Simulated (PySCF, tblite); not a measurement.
# C₆H₁₅GeN: geometry, infrared bands and NMR shifts

Aim: predict the infrared bands and NMR shifts of C₆H₁₅GeN (`CCC1([N](C)[GeH3])CC1`).

The runs use tblite 0.8.0 and PySCF 2.14.0, with density-fitted response routines of our own; the level of theory stands in each step. All values are computed, except where a source is named. Atoms are numbered from 0 throughout.

**1. The starting structure**

23 atoms, charge 0, multiplicity 1; geometry from: force field or distance geometry start.

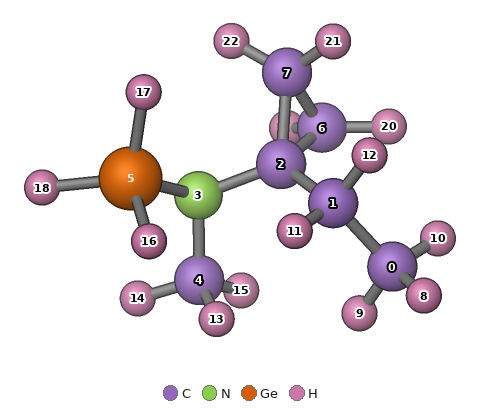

The starting geometry (carbon purple, nitrogen green, germanium orange, hydrogen pink), atoms numbered.

**2. Relaxing the molecule with GFN2-xTB**

Job settings and geometry (Å):

```
{"job": {"kind": "relax", "xc": "GFN2-xTB", "basis": "xTB"}, "charge": 0, "multiplicity": 1}
C      2.375100    -0.007300    -0.225800
C      1.122800    -0.810300     0.151500
C     -0.069100     0.070200     0.577900
N     -1.121900     0.432900    -0.416900
C     -0.573100     1.127200    -1.562100
Ge    -2.058200    -1.105500    -0.980700
C      0.128200     1.121400     1.664200
C     -0.635000    -0.150500     1.981000
H      3.157100    -0.696100    -0.600500
H      2.133100     0.728000    -1.018300
H      2.773700     0.530300     0.653200
H      0.843500    -1.458200    -0.697700
H      1.404900    -1.501600     0.996700
H      0.072100     0.459100    -2.187400
H     -1.406500     1.513100    -2.201200
H      0.016000     2.011700    -1.227700
H     -1.202300    -1.901100    -1.995300
H     -2.383900    -2.008800     0.241400
H     -3.374100    -0.667400    -1.657300
H     -0.514300     2.020400     1.605200
H      1.117600     1.151800     2.165900
H     -0.083500    -0.852000     2.635500
H     -1.727100     0.019700     2.108600
```

On the command line:

```sh
> OMP_NUM_THREADS=1 python probes_run.py task.json out
```

This one command runs all jobs of the session in turn.

The program printed:

```text
step      E/eV     max force
  0    -688.54246    1.599
  1    -688.71107    0.944
  2    -688.84050    0.672
  3    -688.87489    0.423
  4    -688.91452    0.345
  5    -688.93114    0.287
  6    -688.94928    0.294
  7    -688.95860    0.281
  8    -688.96700    0.215
  9    -688.97286    0.156
 10    -688.97757    0.157
 11    -688.98156    0.150
 12    -688.98631    0.168
 13    -688.99189    0.177
 14    -688.99783    0.171
 15    -689.00345    0.154
 16    -689.00845    0.155
 17    -689.01282    0.147
 18    -689.01656    0.154
 19    -689.01971    0.139
 20    -689.02261    0.117
 21    -689.02532    0.113
 22    -689.02768    0.134
 23    -689.02978    0.114
 24    -689.03173    0.086
 25    -689.03347    0.095
 26    -689.03490    0.071
 27    -689.03610    0.084
 28    -689.03723    0.108
 29    -689.03831    0.091
 30    -689.03913    0.059
 31    -689.03961    0.041
 32    -689.03993    0.035
 33    -689.04022    0.040
 34    -689.04050    0.040
 35    -689.04074    0.035
 36    -689.04093    0.033
 37    -689.04110    0.033
 38    -689.04127    0.028
 39    -689.04142    0.030
 40    -689.04154    0.027
 41    -689.04165    0.024
 42    -689.04175    0.022
 43    -689.04186    0.025
 44    -689.04198    0.030
 45    -689.04213    0.032
 46    -689.04230    0.027
 47    -689.04244    0.027
 48    -689.04255    0.021
 49    -689.04263    0.022
 50    -689.04272    0.020
 51    -689.04280    0.021
 52    -689.04287    0.022
 53    -689.04293    0.018
 54    -689.04300    0.016
 55    -689.04307    0.023
 56    -689.04313    0.023
 57    -689.04319    0.017
 58    -689.04324    0.013
 59    -689.04328    0.018
 60    -689.04333    0.024
 61    -689.04339    0.024
 62    -689.04345    0.019
 63    -689.04352    0.017
 64    -689.04359    0.017
 65    -689.04366    0.018
 66    -689.04373    0.021
 67    -689.04379    0.020
 68    -689.04384    0.018
 69    -689.04388    0.015
 70    -689.04391    0.010
 71    -689.04395    0.013
 72    -689.04397    0.012
 73    -689.04400    0.012
 74    -689.04402    0.009
```

Along the way: (not every step is listed)

```csv
step,energy from step 0 (eV),largest force (eV/Å)
0,0.0000,1.5990
1,-0.1686,0.9439
2,-0.2980,0.6718
3,-0.3324,0.4227
4,-0.3721,0.3452
5,-0.3887,0.2867
6,-0.4068,0.2939
7,-0.4161,0.2814
8,-0.4245,0.2150
14,-0.4554,0.1713
20,-0.4801,0.1173
26,-0.4924,0.0708
32,-0.4975,0.0353
38,-0.4988,0.0282
44,-0.4995,0.0300
50,-0.5003,0.0201
56,-0.5007,0.0234
62,-0.5010,0.0185
68,-0.5014,0.0183
69,-0.5014,0.0153
70,-0.5014,0.0105
71,-0.5015,0.0128
72,-0.5015,0.0119
73,-0.5015,0.0119
74,-0.5016,0.0092
```

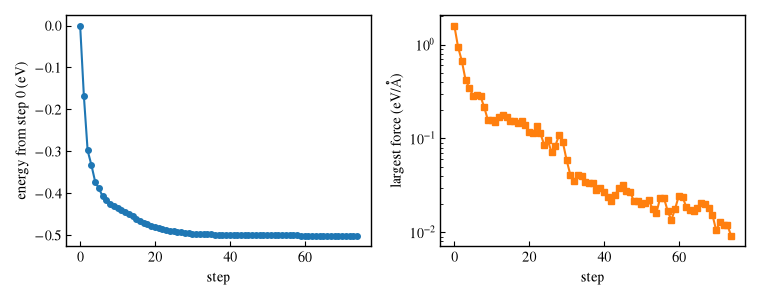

Energy and force, step by step.

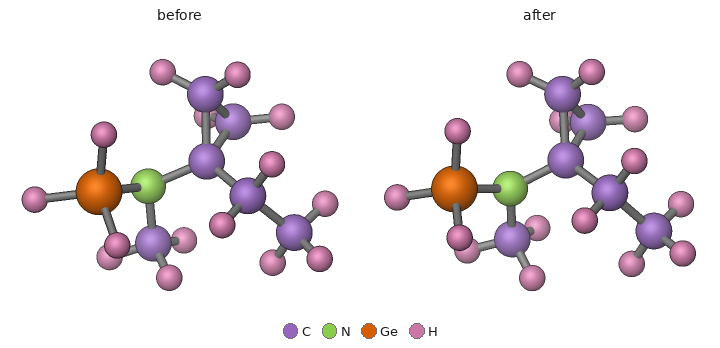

The geometry before (left) and after (right).

Distances of close pairs at the start and the end, largest changes first:

```csv
bond,before (Å),after (Å),change (Å)
N3–Ge5,1.887,1.818,-0.069
Ge5–H17,1.554,1.490,-0.064
C2–N3,1.493,1.436,-0.057
Ge5–H18,1.543,1.497,-0.046
C1–H12,1.128,1.093,-0.035
Ge5–H16,1.548,1.513,-0.035
C7–H22,1.113,1.080,-0.032
C6–H20,1.110,1.079,-0.031
```

The end geometry stands in the next job.

**3. Infrared spectrum with GFN2-xTB**

Job settings and geometry (Å):

```
{"job": {"kind": "ir", "xc": "GFN2-xTB", "basis": "xTB"}, "charge": 0, "multiplicity": 1}
C      2.421666    -0.001105    -0.219912
C      1.210202    -0.826819     0.206808
C     -0.026254    -0.008384     0.566756
N     -0.982717     0.213709    -0.480679
C     -0.563834     1.148723    -1.506649
Ge    -2.109470    -1.121632    -0.983135
C      0.094008     1.088906     1.588213
C     -0.624949    -0.179860     1.933723
H      3.244614    -0.662782    -0.483183
H      2.195447     0.622984    -1.079612
H      2.751969     0.644407     0.590211
H      0.929907    -1.504809    -0.606414
H      1.494791    -1.442675     1.063200
H      0.193718     0.737856    -2.184715
H     -1.436166     1.420422    -2.104344
H     -0.162010     2.051368    -1.043060
H     -1.562043    -2.092227    -2.006435
H     -2.483618    -1.879571     0.244365
H     -3.282723    -0.432229    -1.607427
H     -0.502725     1.976533     1.443972
H      1.056238     1.273876     2.040620
H     -0.159607    -0.867188     2.624302
H     -1.701197    -0.132518     2.013474
```

The program printed:

```text
mode    cm-1     km/mol
  1      34.2      0.24
  2      74.6      0.16
  3     126.3      0.45
  4     149.9      1.13
  5     159.2      2.19
  6     199.2      1.75
  7     234.1      0.26
  8     248.7      0.51
  9     262.5      0.16
 10     305.4      7.22
 11     347.4      1.49
 12     413.4      2.61
 13     506.1     32.22
 14     533.9    105.36
 15     545.5     38.40
 16     601.6     71.81
 17     762.3    280.46
 18     768.6     20.73
 19     800.1      7.67
 20     808.2      3.35
 21     816.3    203.84
 22     862.8    145.14
 23     910.4     12.42
 24     925.6      3.25
 25     972.5     20.26
 26    1007.5      4.28
 27    1043.5     13.60
 28    1062.5      3.29
 29    1067.2      2.24
 30    1095.1      1.11
 31    1097.3     10.56
 32    1109.8      3.20
 33    1135.3     19.44
 34    1151.5      0.72
 35    1170.5     17.06
 36    1241.3     20.78
 37    1276.1     37.99
 38    1335.8      6.69
 39    1362.9     15.53
 40    1410.6      3.35
 41    1416.0      0.04
 42    1425.2      0.17
 43    1471.5      5.24
 44    1478.4      5.12
 45    1484.4      4.14
 46    1498.6      0.45
 47    1505.6      1.04
 48    1512.5      5.35
 49    1885.2    329.41
 50    2008.2    348.85
 51    2088.4    421.89
 52    2885.5     66.74
 53    2935.9     57.62
 54    2966.9     20.81
 55    2968.9     49.86
 56    2976.0     47.08
 57    3025.8     46.23
 58    3039.2     35.06
 59    3055.4     26.18
 60    3072.6     25.00
 61    3082.3     10.58
 62    3086.7     27.58
 63    3104.0     60.95
```

The strongest bands and the atoms that carry them (share of the mass-weighted mode):

```csv
cm⁻¹,km/mol,atoms
534,105.4,"H16 43 %, H18 23 %, N3 10 %"
602,71.8,"H17 23 %, H18 16 %, C4 12 %"
762,280.5,"H17 38 %, H18 38 %"
816,203.8,"H17 47 %, H16 24 %, H18 21 %"
863,145.1,"H16 48 %, H18 38 %, H17 12 %"
1885,329.4,H16 94 %
2008,348.9,"H18 78 %, H17 17 %"
2088,421.9,"H17 79 %, H18 18 %"
```

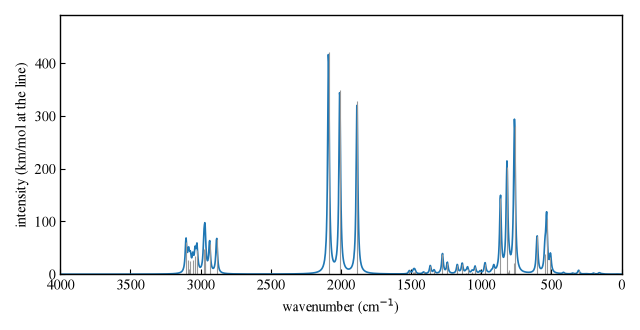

The infrared spectrum from these modes, unscaled. Lines are broadened to a width of 14 cm⁻¹ (Lorentzian).

**4. NMR shieldings: PBE0/pcSseg-1**

Same as in step 3 but for these lines:

```diff
@@ -1,2 +1,2 @@
-{"job": {"kind": "ir", "xc": "GFN2-xTB", "basis": "xTB"}, "charge": 0, "multiplicity": 1}
+{"job": {"kind": "nmr", "xc": "PBE0", "basis": "pcSseg-1"}, "charge": 0, "multiplicity": 1}
 C      2.421666    -0.001105    -0.219912
```

Method: GIAO PBE0/pcSseg-1 NMR shielding, non-relativistic, gas phase.

The program printed:

```text
coarse grid: 80696 points
cycle   1  E = -2368.4128374920  dE =  2.480e-01  |g| = 9.397e-01  |ddm| = 4.258e+00
cycle   2  E = -2368.3714408146  dE =  4.140e-02  |g| = 9.988e-01  |ddm| = 1.205e+00
cycle   3  E = -2368.4976572816  dE = -1.262e-01  |g| = 1.502e-01  |ddm| = 8.122e-01
cycle   4  E = -2368.5015144518  dE = -3.857e-03  |g| = 6.771e-02  |ddm| = 1.934e-01
cycle   5  E = -2368.5024303800  dE = -9.159e-04  |g| = 7.827e-03  |ddm| = 7.387e-02
cycle   6  E = -2368.5024440949  dE = -1.371e-05  |g| = 2.121e-03  |ddm| = 1.250e-02
cycle   7  E = -2368.5024450826  dE = -9.877e-07  |g| = 6.963e-04  |ddm| = 2.764e-03
final grid: 171864 points
cycle   8  E = -2368.5026226269  dE = -2.296e-07  |g| = 8.378e-04  |ddm| = 4.548e-03
cycle   9  E = -2368.5026225374  dE =  8.951e-08  |g| = 1.053e-03  |ddm| = 1.594e-03
cycle  10  E = -2368.5026227894  dE = -2.520e-07  |g| = 6.816e-05  |ddm| = 8.999e-04
cycle  11  E = -2368.5026227903  dE = -9.541e-10  |g| = 2.473e-05  |ddm| = 1.077e-04
converged SCF energy = -2368.5026227903

GIAO shielding tensors (ppm)
atom      isotropic    diamagn.    paramagn.     s11        s22        s33       span
  0 C      170.021     247.583     -77.563    157.923    165.708    186.432     28.508
  1 C      151.598     245.725     -94.127    136.484    141.945    176.365     39.882
  2 C      140.858     248.359    -107.501    106.825    122.440    193.309     86.484
  3 N      222.216     330.064    -107.848    191.345    200.369    274.932     83.587
  4 C      145.679     246.138    -100.459    125.765    128.010    183.261     57.497
  5 Ge    1475.069    2757.534   -1282.464   1360.056   1382.832   1682.321    322.265
  6 C      172.050     252.448     -80.398    138.829    175.301    202.021     63.192
  7 C      160.791     254.131     -93.340    119.281    172.370    190.722     71.440
  8 H       30.618      28.754       1.864     25.650     27.281     38.922     13.272
  9 H       30.479      31.452      -0.973     25.431     30.938     35.069      9.639
 10 H       30.655      31.045      -0.390     25.661     30.211     36.094     10.434
 11 H       29.552      32.576      -3.023     24.570     31.183     32.904      8.334
 12 H       30.526      32.589      -2.063     24.377     30.473     36.727     12.351
 13 H       28.751      31.453      -2.702     24.297     26.480     35.476     11.179
 14 H       29.106      30.735      -1.629     23.582     27.083     36.653     13.071
 15 H       28.964      31.773      -2.808     24.656     27.328     34.910     10.254
 16 H       27.063      29.831      -2.768     20.001     22.689     38.499     18.498
 17 H       27.398      30.832      -3.435     19.821     24.852     37.521     17.700
 18 H       27.686      30.172      -2.486     20.521     22.832     39.706     19.185
 19 H       31.066      32.596      -1.531     26.104     28.082     39.011     12.907
 20 H       31.170      32.912      -1.742     25.531     27.993     39.985     14.454
 21 H       31.277      33.186      -1.909     25.839     27.939     40.052     14.213
 22 H       30.968      33.455      -2.487     25.939     28.829     38.135     12.195
```

Run time: 2 min. Hardware: 1 thread of Arm Neoverse N1, shared host; peak memory 1.1 GiB.

Shifts follow as δ = σ(reference) − σ, with reference shieldings (ppm) from runs at the same level and on the same kind of geometry: ¹H TMS 31.72, ¹³C TMS 186.9, ¹⁵N NH3 267.7, ⁷³Ge GeMe4 1331. The references are single molecules in the gas phase, so shifts against H2O, NH3, PH3, H3PO4 or CFCl3 are not on the usual liquid scales and can be off by tens of ppm. Atoms listed in one row are averaged.

```csv
atoms,environment,σ (ppm),δ (ppm)
C2,three-membered-ring carbon,140.9,46.1
C4,methyl carbon bonded to N,145.7,41.2
C1,sp3 CH2,151.6,35.3
"C6, C7",three-membered-ring carbon,166.4,20.5
C0,methyl carbon,170.0,16.9
"H16, H17, H18",hydrogen on a germanium bonded to N,27.38,4.33
"H13, H14, H15",hydrogen on a methyl carbon bonded to N,28.94,2.78
"H11, H12",hydrogen on an sp3 CH2,30.04,1.68
"H8, H9, H10",hydrogen on a methyl carbon,30.58,1.13
"H19, H22",hydrogen on a three-membered-ring carbon,31.02,0.70
"H20, H21",hydrogen on a three-membered-ring carbon,31.22,0.49
N3,"nitrogen bonded to 2 C, Ge",222.2,45.5
Ge5,"germanium bonded to N, 3 H",1475,-144
```

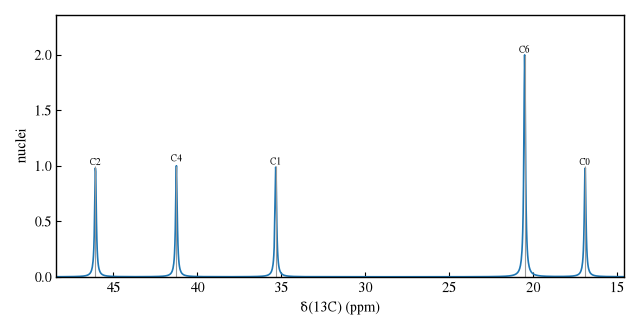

¹³C lines at the computed shifts, without couplings. Lines are broadened to a width of 0.12 ppm (Lorentzian).

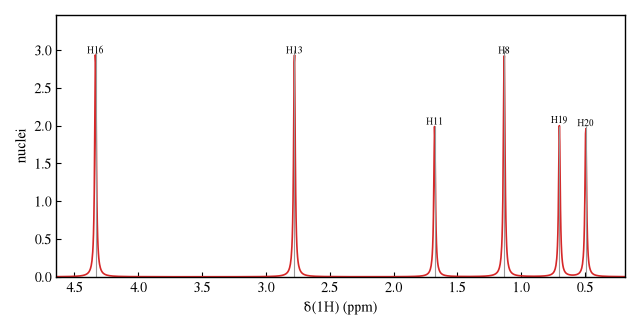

¹H lines at the computed shifts, without couplings. Lines are broadened to a width of 0.02 ppm (Lorentzian).

The run also stored atomic charges by several schemes (e):

```csv
atoms,Mulliken,IAO,Hirshfeld,ESP fit
C0,-0.27,-0.41,-0.12,-0.10
C1,-0.12,-0.26,-0.07,0.08
C2,-0.19,0.11,0.05,0.10
N3,-0.84,-0.47,-0.17,-0.15
C4,-0.04,-0.30,-0.08,-0.39
Ge5,0.45,0.60,0.34,0.25
"C6, C7",-0.14,-0.30,-0.10,-0.35
```

Mulliken charges:

C0 -0.27; C1 -0.12; C2 -0.19; N3 -0.84; C4 -0.04; Ge5 0.45; C6 -0.14; C7 -0.14; H8 0.11; H9 0.11; H10 0.11; H11 0.12; H12 0.10; H13 0.10; H14 0.12; H15 0.11; H16 -0.04; H17 -0.02; H18 -0.03; H19 0.13; H20 0.12; H21 0.12; H22 0.13

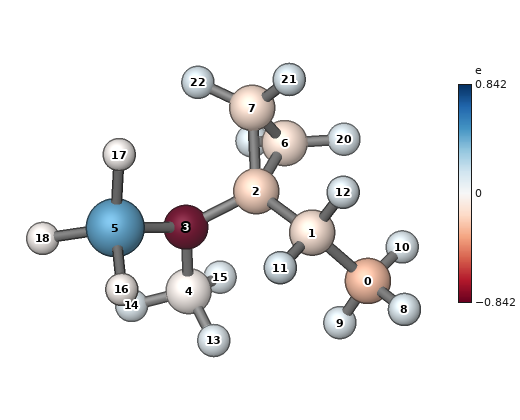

Mulliken charges, as colours on the atoms.

Mayer bond orders: C0–C1 1.06, C1–C2 0.97, C2–N3 0.97, N3–C4 0.96, N3–Ge5 0.85, C2–C6 0.95, C6–C7 0.97, C7–C2 0.97.

Ring of atoms C2, C6, C7: NICS(0) -42.6, NICS(1) -8.2, NICS(1)zz -20.0 ppm (means of both faces).

In rings of three or four atoms NICS is ruled by the nearby σ bonds, so it says little on aromaticity.

The fields below are evaluated on a grid from the run's orbitals.

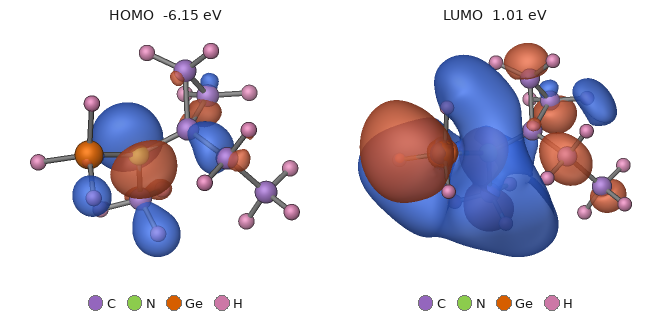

PBE0/pcSseg-1 orbitals near the gap, drawn at the value that encloses 70 % of each; the two colours are the two signs.

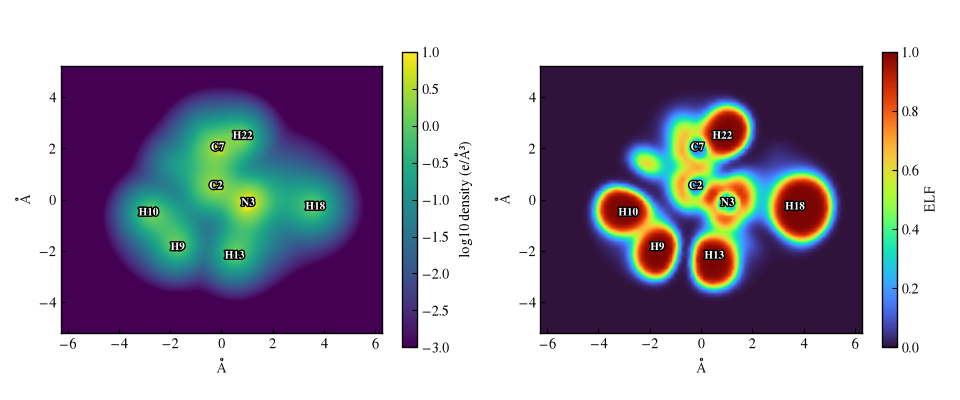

Density (left) and ELF (right) in a plane through or near 8 of the atoms.

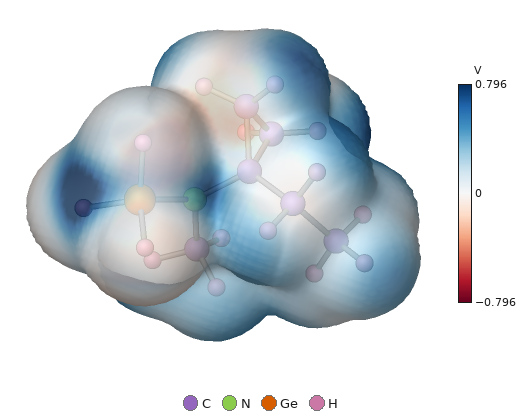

Electrostatic potential on the surface of density 0.002 e/bohr³; red is low, blue high. It runs from -0.65 V near N3 to 0.80 V near H16.

**5. Summary of results**

| quantity | value |
| --- | --- |
| strongest single infrared mode (GFN2-xTB) | 2088 cm⁻¹, 422 km/mol |
| zero-point energy (GFN2-xTB) | 120.0 kcal/mol |
| ¹³C shifts against TMS (PBE0/pcSseg-1, means over atoms taken as alike) | 46.1, 41.2, 35.3, 20.5, 16.9 ppm |
| ¹H shifts against TMS (PBE0/pcSseg-1, means over atoms taken as alike) | 4.33, 2.78, 1.68, 1.13, 0.70, 0.49 ppm |
| ¹⁵N shifts against NH3 (PBE0/pcSseg-1) | 45.5 ppm |
| ⁷³Ge shifts against GeMe4 (PBE0/pcSseg-1) | -144 ppm |
| surface potential, least and greatest | -0.65 V and 0.80 V |

What this shows: Relaxing lowered the energy by 0.502 eV in 74 steps; the close pair that moved most is N3–Ge5, from 1.887 to 1.818 Å. No mode is imaginary among the 63: a minimum at this level. The strongest single mode, at 2088 cm⁻¹, moves mainly H17. Unscaled tight-binding wavenumbers are off by several per cent, some by more. Its intensities can rank the bands wrongly. At PBE0/pcSseg-1: The widest tensor belongs to Ge5: span 322 ppm, with a paramagnetic part of -1282 ppm. Spin-orbit coupling is left out, which matters for shieldings and couplings at and beside the heavy atoms.
